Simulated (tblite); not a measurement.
**Run report: C5H12O3Si, geometry relaxation (part 1 of 2)**

The run: geometry relaxation of C5H12O3Si. Method and program: GFN2-xTB geometry optimisation, gas phase (tblite 0.8.0).

It belongs to a series of runs on one base structure; here: constitutional isomer.

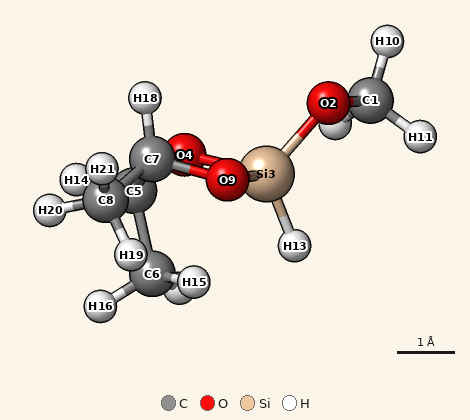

The input geometry (ball-and-stick view, seen at a tilt; atoms are numbered from 1 in the order of the input). Bond lengths as drawn: C–C 1.50 to 1.52 Å, C–H 1.10 to 1.11 Å, C–O 1.39 to 1.41 Å, H–Si 1.44 Å and O–Si 1.68 to 1.75 Å.

## Results in brief

| quantity | value |
| --- | --- |
| outcome | converged |
| total energy | −841.0221 eV |
| hardware | 1 CPU thread, shared host |
| wall time | 0.79 s |
| peak memory | 0.18 GiB |

## The input
```
{"job": {"kind": "relax", "xc": "GFN2-xTB", "basis": "xTB"}, "charge": 0, "multiplicity": 1}
C      3.599900     0.267700     0.493100
O      2.378000     0.191200     1.149600
Si     1.079800    -0.201100     0.155300
O      0.491200     1.174000    -0.750900
C     -0.876200     0.843100    -0.710200
C     -1.091700    -0.479600    -1.426100
C     -1.154000     0.588000     0.745300
C     -2.570000     0.098300     0.870700
O     -0.332100    -0.503600     1.111000
H      4.244700     0.967400     1.058800
H      4.030100    -0.751900     0.494400
H      3.405900     0.601200    -0.551100
H      1.330000    -1.268600    -0.784800
H     -1.460900     1.665100    -1.143600
H     -0.974300    -1.289900    -0.678200
H     -2.091600    -0.488300    -1.899300
H     -0.281100    -0.570600    -2.171900
H     -0.966400     1.458100     1.389300
H     -2.619600    -0.967500     0.598500
H     -3.196200     0.645000     0.149300
H     -2.954500     0.193700     1.900300
```

The first line tells a small driver script what to run in tblite; the rest is the geometry in Å.

Run as:
```bash
OMP_NUM_THREADS=1 python <driver script> task.json out
```

## The program's output
```
step      E/eV     max force
  0    -839.65889    3.320
  1    -840.09739    1.991
  2    -840.29534    1.039
  3    -840.35333    0.701
  4    -840.45528    0.724
  5    -840.49367    0.766
  6    -840.59151    0.451
  7    -840.62488    0.453
  8    -840.66688    0.468
  9    -840.70573    0.435
 10    -840.74638    0.341
 11    -840.77785    0.328
 12    -840.80253    0.422
 13    -840.82652    0.419
 14    -840.84859    0.298
 15    -840.86424    0.252
 16    -840.87729    0.304
 17    -840.89068    0.331
 18    -840.90470    0.275
 19    -840.91808    0.262
 20    -840.92937    0.256
 21    -840.93947    0.195
 22    -840.94908    0.185
 23    -840.95666    0.185
 24    -840.96296    0.222
 25    -840.96911    0.192
 26    -840.97389    0.143
 27    -840.97722    0.125
 28    -840.98025    0.116
 29    -840.98373    0.157
 30    -840.98742    0.158
 31    -840.99069    0.148
 32    -840.99310    0.123
 33    -840.99510    0.109
 34    -840.99733    0.127
 35    -840.99980    0.168
 36    -841.00231    0.131
 37    -841.00454    0.114
 38    -841.00624    0.103
 39    -841.00781    0.094
 40    -841.00931    0.099
 41    -841.01040    0.067
 42    -841.01110    0.048
 43    -841.01159    0.052
 44    -841.01199    0.046
 45    -841.01230    0.040
 46    -841.01255    0.038
 47    -841.01280    0.048
 48    -841.01307    0.050
 49    -841.01335    0.032
 50    -841.01360    0.035
 51    -841.01384    0.041
 52    -841.01414    0.042
 53    -841.01450    0.050
 54    -841.01488    0.041
 55    -841.01522    0.039
 56    -841.01551    0.040
 57    -841.01586    0.038
 58    -841.01636    0.049
 59    -841.01693    0.045
 60    -841.01739    0.043
 61    -841.01769    0.042
 62    -841.01792    0.036
 63    -841.01815    0.029
 64    -841.01834    0.024
 65    -841.01849    0.024
 66    -841.01864    0.027
 67    -841.01882    0.034
 68    -841.01906    0.043
 69    -841.01933    0.037
 70    -841.01958    0.048
 71    -841.01981    0.029
 72    -841.02007    0.038
 73    -841.02031    0.030
 74    -841.02051    0.032
 75    -841.02068    0.022
 76    -841.02080    0.021
 77    -841.02088    0.019
 78    -841.02095    0.018
 79    -841.02102    0.016
 80    -841.02107    0.015
 81    -841.02112    0.014
 82    -841.02116    0.013
 83    -841.02120    0.017
 84    -841.02127    0.025
 85    -841.02135    0.026
 86    -841.02143    0.020
 87    -841.02151    0.023
 88    -841.02160    0.025
 89    -841.02172    0.022
 90    -841.02186    0.024
 91    -841.02197    0.021
 92    -841.02204    0.014
 93    -841.02208    0.013
 94    -841.02210    0.011
 95    -841.02212    0.009
```

## Trajectory as extended XYZ (Å, eV, eV/Å), 23 of the 96 frames kept, from step=0 to step=95
```
21
Properties=species:S:1:pos:R:3:forces:R:3 step=0 energy=-839.65889
C     3.5999    0.2677    0.4931    0.3450  -0.0210  -0.3820
O     2.3780    0.1912    1.1496   -2.1330  -0.4380  -1.0210
Si    1.0798   -0.2011    0.1553   -0.1090   1.8430   1.8410
O     0.4912    1.1740   -0.7509    1.0160  -2.0840   1.2280
C    -0.8762    0.8431   -0.7102    0.3280   0.3400  -0.3320
C    -1.0917   -0.4796   -1.4261   -0.4610  -0.1570  -0.8080
C    -1.1540    0.5880    0.7453   -1.1690  -0.7990   0.5870
C    -2.5700    0.0983    0.8707   -1.3130  -0.2030   0.3170
O    -0.3321   -0.5036    1.1110    2.8730   1.3570  -0.9620
H     4.2447    0.9674    1.0588   -0.2560  -0.3570  -0.4620
H     4.0301   -0.7519    0.4944    0.1090   0.5170  -0.1550
H     3.4059    0.6012   -0.5511    0.7310  -0.1010   0.6930
H     1.3300   -1.2686   -0.7848    0.3000  -0.1800   0.1610
H    -1.4609    1.6651   -1.1436    0.1890  -0.0650   0.1120
H    -0.9743   -1.2899   -0.6782   -0.4540   0.4120  -1.0030
H    -2.0916   -0.4883   -1.8993    0.6320  -0.2520   0.1470
H    -0.2811   -0.5706   -2.1719   -0.8360  -0.0560   0.0520
H    -0.9664    1.4581    1.3893    0.1380  -0.1380  -0.2540
H    -2.6196   -0.9675    0.5985    0.0170   0.4330   0.2180
H    -3.1962    0.6450    0.1493   -0.0360  -0.1050   0.5630
H    -2.9545    0.1937    1.9003    0.0880   0.0550  -0.5430
21
Properties=species:S:1:pos:R:3:forces:R:3 step=4 energy=-840.45528
C     3.5835    0.2597    0.4967    0.5050   0.0530  -0.2220
O     2.3516    0.1920    1.1194   -0.1790   0.0700   0.2100
Si    1.1060   -0.1621    0.1845   -0.3040   0.2220   0.6180
O     0.5245    1.0823   -0.6989    0.0420   0.1930  -0.3100
C    -0.8597    0.8303   -0.7096    0.0350   0.0140  -0.1260
C    -1.1152   -0.4579   -1.4659   -0.1610  -0.2000  -0.3130
C    -1.1834    0.5547    0.7492   -0.0420  -0.0070   0.0760
C    -2.6121    0.0773    0.8885   -0.0030  -0.0620   0.1010
O    -0.2123   -0.3991    1.1241    0.1870  -0.1130   0.2610
H     4.2208    0.9472    1.0361    0.1410   0.1470   0.2040
H     4.0418   -0.7258    0.4837    0.0920  -0.1600   0.0060
H     3.4736    0.6039   -0.5270    0.1740   0.0560  -0.1200
H     1.3553   -1.2519   -0.7237    0.2510  -0.4470  -0.0410
H    -1.4153    1.6697   -1.1339    0.2560   0.1380   0.0480
H    -1.0162   -1.2755   -0.7625   -0.1080  -0.1690  -0.1520
H    -2.0923   -0.5064   -1.9193   -0.2110   0.1350  -0.1850
H    -0.3380   -0.5795   -2.2085   -0.1480   0.0610  -0.3570
H    -0.9768    1.4345    1.3587   -0.2080   0.2740  -0.0280
H    -2.6400   -0.9707    0.6144   -0.2210  -0.0790   0.1080
H    -3.2262    0.6484    0.1908   -0.0680  -0.0800   0.2320
H    -2.9784    0.2006    1.9024   -0.0310  -0.0450  -0.0110
21
Properties=species:S:1:pos:R:3:forces:R:3 step=9 energy=-840.70573
C     3.6646    0.2745    0.4944   -0.0630   0.0210   0.1240
O     2.4116    0.2413    1.1255    0.1450   0.1420  -0.1110
Si    1.1220   -0.1499    0.2646    0.1410  -0.3640  -0.1910
O     0.5468    1.0161   -0.7350   -0.1720  -0.3620   0.0910
C    -0.8465    0.7897   -0.7380   -0.0590  -0.0080   0.1270
C    -1.1772   -0.4633   -1.5714   -0.0010   0.2440   0.1470
C    -1.1987    0.5426    0.7570   -0.0390   0.1540  -0.2700
C    -2.6284    0.0369    0.9331    0.0860   0.0470  -0.0130
O    -0.1760   -0.3139    1.2412   -0.2060   0.0510  -0.2760
H     4.2683    0.9654    1.0800    0.2440  -0.1500  -0.0910
H     4.0823   -0.7385    0.4837    0.0680   0.2180   0.0920
H     3.5869    0.6242   -0.5387    0.0330   0.0110   0.1760
H     1.4368   -1.3134   -0.5947   -0.1790   0.0830   0.3370
H    -1.2998    1.7146   -1.1129   -0.1500  -0.2290  -0.0690
H    -1.0908   -1.3265   -0.9127    0.0170   0.0250  -0.1890
H    -2.1753   -0.4548   -2.0041    0.0360   0.2130   0.1070
H    -0.4471   -0.5633   -2.3736   -0.1030   0.0920   0.0620
H    -1.0788    1.4936    1.3016   -0.1120  -0.0860  -0.1580
H    -2.7351   -1.0089    0.6693    0.1220  -0.0530   0.0070
H    -3.2751    0.6251    0.2909   -0.0200   0.0430  -0.1870
H    -2.9995    0.1803    1.9391    0.2120  -0.0920   0.2870
21
Properties=species:S:1:pos:R:3:forces:R:3 step=13 energy=-840.82652
C     3.7212    0.2981    0.5148   -0.0520   0.0080  -0.0110
O     2.4514    0.3032    1.1018   -0.1750   0.0840   0.1460
Si    1.1382   -0.1880    0.3105   -0.0930   0.2450   0.0770
O     0.5423    0.9037   -0.7516    0.1240   0.2080  -0.1290
C    -0.8536    0.7635   -0.7508    0.0220  -0.0170  -0.1400
C    -1.2226   -0.4380   -1.6166   -0.1060  -0.0740  -0.1220
C    -1.2262    0.5567    0.7276    0.0150  -0.1840   0.1280
C    -2.6369    0.0227    0.9593   -0.0310  -0.0240  -0.0430
O    -0.2043   -0.2774    1.2429    0.0720  -0.0680   0.1790
H     4.3700    0.9515    1.0973   -0.0310  -0.0080  -0.0120
H     4.1274   -0.7133    0.5103    0.0150  -0.0760   0.0590
H     3.6575    0.6435   -0.5145    0.1360   0.1050  -0.0450
H     1.4475   -1.3755   -0.4565   -0.0700  -0.4100   0.0540
H    -1.2780    1.6984   -1.1248   -0.0570  -0.0290  -0.1500
H    -1.1285   -1.3536   -1.0364   -0.0620   0.0830   0.0080
H    -2.2229   -0.3592   -2.0235   -0.1860   0.0290   0.0970
H    -0.5334   -0.5175   -2.4548    0.0430   0.1740   0.0440
H    -1.1649    1.5318    1.2363    0.1620  -0.0920  -0.0510
H    -2.7557   -1.0282    0.7064    0.2240   0.0440  -0.0630
H    -3.2979    0.6073    0.3200   -0.0930  -0.0460   0.1430
H    -2.9395    0.1421    2.0018    0.1420   0.0450  -0.1700
21
Properties=species:S:1:pos:R:3:forces:R:3 step=17 energy=-840.89068
C     3.7397    0.3115    0.5290    0.0280   0.0130   0.0260
O     2.4559    0.3562    1.1048    0.0960  -0.0410  -0.2100
Si    1.1425   -0.1855    0.3344    0.0490  -0.1360  -0.0980
O     0.5516    0.8650   -0.7789   -0.0900  -0.1050   0.0230
C    -0.8524    0.7421   -0.7740   -0.0060   0.0250   0.0560
C    -1.2696   -0.4233   -1.6633    0.0340   0.0560   0.0600
C    -1.2296    0.5406    0.7151    0.1090   0.1720  -0.1430
C    -2.6345    0.0076    0.9647    0.1860  -0.0230  -0.0330
O    -0.1995   -0.2551    1.2751    0.0360   0.0210  -0.1500
H     4.4145    0.9412    1.1072   -0.1360   0.0800   0.1470
H     4.1454   -0.7053    0.5374   -0.2230   0.0000   0.0020
H     3.7293    0.6735   -0.5008   -0.0730  -0.0450   0.0430
H     1.4305   -1.4697   -0.3348   -0.1460   0.1680   0.2450
H    -1.2695    1.6788   -1.1596    0.0400   0.0080   0.0330
H    -1.1699   -1.3550   -1.1163   -0.0400  -0.0430   0.0120
H    -2.2895   -0.3009   -2.0168    0.0330  -0.0500   0.0160
H    -0.5837   -0.4555   -2.5049   -0.1040   0.0180  -0.1090
H    -1.1789    1.5298    1.1861    0.1470   0.0600   0.0830
H    -2.7235   -1.0415    0.7121    0.0470  -0.0850  -0.0790
H    -3.3357    0.5885    0.3683    0.0190  -0.0560   0.0350
H    -2.8820    0.1287    2.0146   -0.0070  -0.0400   0.0420
21
Properties=species:S:1:pos:R:3:forces:R:3 step=22 energy=-840.94908
C     3.7697    0.3357    0.5496   -0.1120   0.0030  -0.0070
O     2.4653    0.4182    1.0522   -0.1450   0.0650   0.0500
Si    1.1550   -0.1987    0.3439   -0.0780   0.0770  -0.0170
O     0.5562    0.7813   -0.8240    0.1040  -0.0040  -0.1530
C    -0.8482    0.7254   -0.8005    0.0300   0.0060  -0.0740
C    -1.3242   -0.3981   -1.7090   -0.0560  -0.0580  -0.0440
C    -1.2129    0.5627    0.6875   -0.0430  -0.0530   0.1540
C    -2.5932   -0.0177    0.9732   -0.0390   0.0250   0.0490
O    -0.1875   -0.2155    1.2717   -0.0380   0.0100   0.0870
H     4.4217    0.9510    1.1721   -0.0900  -0.0600   0.0240
H     4.1068   -0.7020    0.5709    0.0430  -0.0010   0.0030
H     3.8050    0.6975   -0.4782    0.0460  -0.0030  -0.0180
H     1.3719   -1.5600   -0.1172    0.0530  -0.0940  -0.0740
H    -1.2365    1.6725   -1.1873    0.0970   0.1180   0.0340
H    -1.2284   -1.3645   -1.2225    0.0930   0.0280   0.0040
H    -2.3564   -0.2460   -2.0054   -0.0810  -0.0100   0.0250
H    -0.6977   -0.3820   -2.5994   -0.0620  -0.0720   0.0270
H    -1.1514    1.5571    1.1491   -0.0370   0.0460  -0.0050
H    -2.6614   -1.0694    0.6987    0.1110   0.1300   0.0240
H    -3.3607    0.5406    0.4371    0.1480  -0.0170  -0.0620
H    -2.8022    0.0837    2.0369    0.0570  -0.1360  -0.0260
21
Properties=species:S:1:pos:R:3:forces:R:3 step=26 energy=-840.97389
C     3.7484    0.3410    0.5565    0.0100  -0.0060   0.0370
O     2.4382    0.4474    1.0370    0.0300  -0.0180  -0.0560
Si    1.1452   -0.2013    0.3323    0.0360  -0.1160   0.0090
O     0.5652    0.7494   -0.8666   -0.0780  -0.0880   0.0810
C    -0.8418    0.7275   -0.8139   -0.0260   0.0010   0.0270
C    -1.3487   -0.3907   -1.7181   -0.0410   0.0200   0.0070
C    -1.2020    0.5752    0.6912    0.0590   0.0570  -0.1070
C    -2.5709   -0.0194    0.9813    0.0730  -0.0150  -0.0540
O    -0.1817   -0.1977    1.2775    0.0640   0.0340   0.0120
H     4.3841    0.9431    1.2044    0.0240  -0.0020   0.0080
H     4.0852   -0.6988    0.5810   -0.0630   0.0160   0.0370
H     3.8294    0.7006   -0.4717   -0.0580   0.0210   0.0570
H     1.3555   -1.5900   -0.0632    0.0540   0.0290  -0.0850
H    -1.1995    1.6947   -1.1838    0.0160   0.0000  -0.0270
H    -1.2235   -1.3602   -1.2466    0.0210   0.0130   0.0820
H    -2.3881   -0.2448   -1.9907   -0.0900   0.0020   0.0800
H    -0.7516   -0.3810   -2.6257    0.0130   0.0260  -0.0420
H    -1.1371    1.5741    1.1447   -0.0770   0.0240  -0.0340
H    -2.6082   -1.0619    0.6884    0.0540  -0.0860  -0.0450
H    -3.3360    0.5264    0.4381   -0.0190   0.0640   0.0190
H    -2.7709    0.0379    2.0475   -0.0020   0.0250  -0.0030
21
Properties=species:S:1:pos:R:3:forces:R:3 step=30 energy=-840.98742
C     3.7404    0.3457    0.5694    0.0310   0.0070  -0.0040
O     2.4246    0.4635    1.0183   -0.0130  -0.0290   0.0700
Si    1.1460   -0.2245    0.3288   -0.0140   0.0680   0.0010
O     0.5610    0.7074   -0.8806    0.0760   0.0110  -0.0990
C    -0.8422    0.7272   -0.8231    0.0470  -0.0050  -0.0280
C    -1.3744   -0.3836   -1.7238    0.0110   0.0100   0.0470
C    -1.1905    0.5887    0.6810   -0.0600  -0.0370   0.0880
C    -2.5473   -0.0264    0.9746   -0.0470  -0.0230   0.0040
O    -0.1700   -0.1759    1.2823   -0.0360   0.0760  -0.0020
H     4.3741    0.9377    1.2272    0.0170   0.0230   0.0360
H     4.0607   -0.6964    0.5988    0.0030  -0.0500   0.0060
H     3.8340    0.7101   -0.4543    0.0190   0.0140  -0.0110
H     1.3592   -1.6129   -0.0498    0.0570  -0.0320  -0.0760
H    -1.1763    1.7049   -1.1927    0.0260  -0.0540  -0.0220
H    -1.2188   -1.3492   -1.2468   -0.0530   0.0510  -0.0210
H    -2.4270   -0.2400   -1.9581    0.0710  -0.0470   0.0520
H    -0.7902   -0.3683   -2.6451   -0.1420   0.0270   0.0630
H    -1.1471    1.5914    1.1291   -0.0010   0.0010  -0.0350
H    -2.5601   -1.0699    0.6716   -0.0370   0.0450  -0.0330
H    -3.3223    0.5268    0.4475    0.0170  -0.0720   0.0340
H    -2.7427    0.0153    2.0449    0.0260   0.0170  -0.0700
21
Properties=species:S:1:pos:R:3:forces:R:3 step=35 energy=-840.99980
C     3.7453    0.3502    0.5881   -0.0140  -0.0210   0.0260
O     2.4215    0.4737    1.0187    0.0380  -0.0210   0.0060
Si    1.1500   -0.2329    0.3321    0.0840  -0.0220  -0.0310
O     0.5748    0.6508   -0.9194   -0.0640  -0.0090   0.1080
C    -0.8271    0.7189   -0.8366   -0.0280  -0.0040  -0.0200
C    -1.4089   -0.3719   -1.7238   -0.0320  -0.0440  -0.0200
C    -1.1867    0.6001    0.6723    0.0460   0.0430  -0.0740
C    -2.5303   -0.0410    0.9709    0.0070   0.0230  -0.0230
O    -0.1538   -0.1218    1.2988    0.0660  -0.0220  -0.0650
H     4.3742    0.9338    1.2615   -0.0240  -0.0370  -0.0030
H     4.0466   -0.6996    0.6173    0.0490   0.0380  -0.0160
H     3.8599    0.7237   -0.4325   -0.0070  -0.0290   0.0530
H     1.3883   -1.6309   -0.0387   -0.0460   0.1580   0.0360
H    -1.1299    1.7028   -1.2094   -0.0050   0.0260  -0.0400
H    -1.2366   -1.3412   -1.2681    0.0120  -0.0620   0.0010
H    -2.4687   -0.2358   -1.9117   -0.0440   0.0470   0.0900
H    -0.8824   -0.3420   -2.6744   -0.0040  -0.0090  -0.0220
H    -1.1766    1.6140    1.0949    0.0170   0.0060   0.0180
H    -2.5382   -1.0764    0.6498   -0.0150  -0.0430  -0.0040
H    -3.3206    0.5063    0.4683   -0.0540   0.0110  -0.0510
H    -2.7098   -0.0090    2.0414    0.0180  -0.0280   0.0310
21
Properties=species:S:1:pos:R:3:forces:R:3 step=39 energy=-841.00781
C     3.7510    0.3510    0.6064    0.0390  -0.0060   0.0010
O     2.4263    0.4803    1.0230    0.0020   0.0010   0.0020
Si    1.1619   -0.2302    0.3305   -0.0470   0.0750   0.0150
O     0.5774    0.6190   -0.9381   -0.0100   0.0520  -0.0110
C    -0.8219    0.7123   -0.8516   -0.0220   0.0090  -0.0120
C    -1.4379   -0.3715   -1.7256   -0.0030   0.0210  -0.0150
C    -1.1798    0.6113    0.6561   -0.0450  -0.0320   0.0360
C    -2.5175   -0.0474    0.9636   -0.0030  -0.0150  -0.0010
O    -0.1409   -0.0960    1.2923   -0.0520   0.0140   0.0020
H     4.3759    0.9254    1.2883    0.0170   0.0020   0.0390
H     4.0503   -0.6976    0.6288    0.0440  -0.0340   0.0030
H     3.8799    0.7289   -0.4091   -0.0060   0.0040  -0.0050
H     1.3890   -1.6268   -0.0106    0.0120  -0.0290  -0.0170
H    -1.1081    1.6988   -1.2356    0.0060  -0.0090  -0.0070
H    -1.2506   -1.3496   -1.2883   -0.0010   0.0410  -0.0600
H    -2.5052   -0.2175   -1.8582    0.0200  -0.0220   0.0410
H    -0.9496   -0.3189   -2.6967   -0.0500  -0.0790   0.0040
H    -1.1828    1.6283    1.0747    0.0180  -0.0300  -0.0140
H    -2.5223   -1.0824    0.6342    0.0300   0.0140   0.0210
H    -3.3304    0.4861    0.4749    0.0660   0.0190   0.0380
H    -2.6734   -0.0319    2.0406   -0.0140   0.0050  -0.0610
21
Properties=species:S:1:pos:R:3:forces:R:3 step=43 energy=-841.01159
C     3.7602    0.3494    0.6200   -0.0020  -0.0020   0.0070
O     2.4314    0.4839    1.0260    0.0040  -0.0160  -0.0190
Si    1.1642   -0.2216    0.3320    0.0080  -0.0240  -0.0040
O     0.5770    0.6036   -0.9514    0.0210   0.0220   0.0110
C    -0.8209    0.7093   -0.8628    0.0180   0.0060  -0.0050
C    -1.4591   -0.3671   -1.7291    0.0020  -0.0060   0.0010
C    -1.1806    0.6160    0.6474    0.0160   0.0040  -0.0180
C    -2.5086   -0.0549    0.9591    0.0000   0.0000   0.0070
O    -0.1372   -0.0727    1.2929    0.0100  -0.0230   0.0030
H     4.3789    0.9188    1.3132    0.0130  -0.0120  -0.0020
H     4.0602   -0.7007    0.6372   -0.0010   0.0110   0.0130
H     3.8935    0.7331   -0.3932    0.0240   0.0050   0.0140
H     1.3970   -1.6232    0.0003   -0.0140   0.0260   0.0040
H    -1.0886    1.6983   -1.2518   -0.0510   0.0070   0.0040
H    -1.2587   -1.3492   -1.3114    0.0090  -0.0110   0.0200
H    -2.5295   -0.2116   -1.8162   -0.0150  -0.0160  -0.0100
H    -1.0077   -0.3199   -2.7164   -0.0250   0.0060  -0.0350
H    -1.1909    1.6353    1.0574   -0.0140   0.0040  -0.0040
H    -2.5078   -1.0878    0.6268    0.0200  -0.0130  -0.0100
H    -3.3259    0.4797    0.4844   -0.0030   0.0210  -0.0100
H    -2.6560   -0.0471    2.0349   -0.0190   0.0110   0.0320
```

Hardware used: one thread of Arm Neoverse V1. The machine was shared with other jobs.
